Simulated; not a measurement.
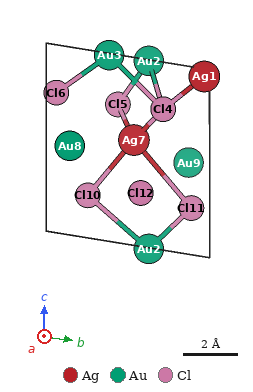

Solid AgAu₂Cl₃ (built on the NaPr2Se3-71 type type), before the relaxation. A ball-and-stick model of the cell of the calculation, reduced to other axes, seen along the a axis. Lengths and directions refer to the drawn axes.

Case: shaken.

The calculation used DFT, PBEsol, plane waves, PAW.

The input:
```yaml
crystal:
  lattice:
    - [-2.7038921544, 2.2869444419, 5.5561533844]
    - [2.9007866266, -2.3968736203, 5.698504491]
    - [5.2845420119, 4.6437236599, -11.2018267519]
  atoms:
    - { symbol: Ag, position: [0.0583534096, 0.008823471, 0.0406915777] }
    - { symbol: Au, position: [0.6204673579, 0.6337325905, 0.0056514517] }
    - { symbol: Au, position: [0.4134423159, 0.3948517109, 0.0096073709] }
    - { symbol: Cl, position: [0.5073553858, -0.033799433, 0.2503990643] }
    - { symbol: Cl, position: [0.1866933357, 0.7030785414, 0.2641217343] }
    - { symbol: Cl, position: [0.8330467648, 0.3162828615, 0.2544748453] }
    - { symbol: Ag, position: [-0.0607934072, -0.0233725771, 0.4395651883] }
    - { symbol: Au, position: [0.6315947277, 0.6696515528, 0.5256291984] }
    - { symbol: Au, position: [0.369745579, 0.3838296768, 0.5119770075] }
    - { symbol: Cl, position: [0.5257505989, 0.0283816299, 0.773770114] }
    - { symbol: Cl, position: [0.2213077263, 0.640705611, 0.7517700332] }
    - { symbol: Cl, position: [0.7590471327, 0.294250139, 0.7153323751] }
kpoints:
  mp_grid: { grid: [4, 4, 4] }
hamiltonian:
  xc: pbesol
scf:
  occupations: { method: fermi_dirac, width: 0.05 }
relax:
  f_tol: 0.01
  cell: {}
  max_steps: 120
```

Q: What does the optimiser find from here?

A: The largest move relative to the cell is that of Au8, 1.87 Å along [1 −1 −2]. Largest moves by element: Au 1.87 Å, Ag 1.56 Å, Cl 1.34 Å. The volume changes by +1.2 %, with a 6.589 → 6.197 Å (−5.9 %), b 6.829 → 7.388 Å (+8.2 %), c 7.114 → 8.292 Å (+16.6 %), α 96.3° → 98.7°, β 95.1° → 115.0°, γ 114.1° → 113.6°. Among the contacts that change: Au3–Cl10 2.866 → 5.172 Å, Ag7–Cl12 4.061 → 2.539 Å, Ag1–Au2 4.160 → 2.807 Å, Ag1–Cl6 4.186 → 2.860 Å. New near contacts form: Ag1–Cl5 (3.59 → 2.67 Å), Ag1–Cl6 (4.19 → 2.86 Å), Ag7–Cl12 (4.06 → 2.54 Å). Near contacts open: Au3–Cl10 (2.87 → 5.17 Å), Cl5–Au8 (2.40 → 3.35 Å). Bond angles that change, for instance: Cl4–Ag7–Cl10 161.9° → 80.6°, Cl4–Au3–Cl6 99.8° → 172.8°, Cl10–Au8–Cl11 104.6° → 171.8°. The space group stays P1 (No. 1). Over 43 accepted moves (54 points after the start) the energy falls by 473 meV per atom. Largest force component: 12 eV/Å at the start, 0.00093 eV/Å at the end. Pressure: 5.46 GPa at the start and 0.00 GPa at the end. The line search rejected the trial steps at points 22, 29, 31, 39, 40, 42, 48, 52 of the run, counted from 0. At 3 points the geometry stayed and the basis and grid were re-selected for the new cell (energy shift of 2.3 meV per atom at most each time). Cost: 3.4 min on 1 × NVIDIA H100 80GB HBM3 with 2 threads of AMD EPYC 7R13 Processor (Zen 3) (shared host), peak memory 1.3 GiB.

Step by step:

```csv
step,"E − E(0), meV/atom","largest force component, eV/Å","pressure, GPa","volume, Å³/atom",note
0,0.00,11.8281,5.46,23.946,
1,-198.93,3.0435,0.72,24.147,
2,-257.31,1.2153,0.76,23.815,
3,-273.65,0.5266,0.47,23.889,
4,-287.76,0.5369,0.20,23.982,
5,-299.08,0.4425,-0.09,24.072,
6,-310.79,0.2225,-0.11,24.164,
7,-323.54,0.3774,0.02,24.214,
8,-337.37,0.3044,0.19,24.244,
9,-353.58,0.3366,0.03,24.078,
10,-367.32,0.4031,-0.09,23.963,
12,-401.48,0.4286,0.46,24.013,
15,-445.21,0.1617,0.07,24.859,
17,-457.82,0.1377,-0.05,25.253,
19,-465.09,0.0561,-0.12,25.058,
22,-465.92,0.0654,-0.02,24.743,rejected
24,-466.10,0.0030,0.00,24.705,
26,-468.42,0.0080,0.20,24.665,"same geometry, new basis"
29,-469.16,0.1409,-0.19,25.388,rejected
31,-470.12,0.0572,0.01,25.209,rejected
33,-470.38,0.0115,0.00,25.147,
35,-470.42,0.0090,-0.01,25.099,
38,-471.74,0.1235,0.10,24.063,
40,-469.35,0.6397,0.03,24.477,rejected
42,-472.31,0.1084,0.09,24.142,rejected
45,-472.73,0.0166,0.00,24.138,
47,-472.91,0.0251,-0.01,24.169,
49,-472.98,0.0040,0.01,24.181,
52,-473.16,0.0115,0.00,24.238,rejected
54,-473.18,0.0009,0.00,24.235,"same geometry, new basis"
```

The structure at the end:

```xyz
12
Lattice="-3.1758 0.9466 5.2365 3.3822 -2.6128 6.0257 6.8940 5.9061 -11.8628" Properties=species:S:1:pos:R:3 pbc="T T T"
Ag    0.6574   -0.3715    0.8816
Au   -0.1118   -0.3994    7.1853
Au    1.5731   -0.3486    4.5079
Cl    3.5581   -0.8780    5.5105
Cl    2.8847    0.9155    1.5863
Cl   -0.3247    0.4507    3.4386
Ag    5.4591    0.3405    1.4359
Au    5.0846    2.9251    0.0584
Au    3.2222    1.7455   -2.1485
Cl    6.8722    1.7029   -0.6658
Cl    6.6453    3.2731   -4.1861
Cl    3.4416    3.9387   -2.6896
```

After the run, drawn alike:

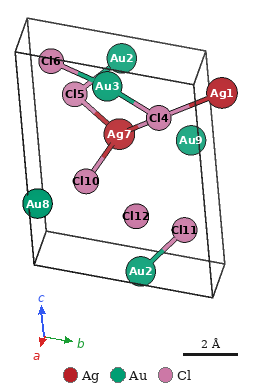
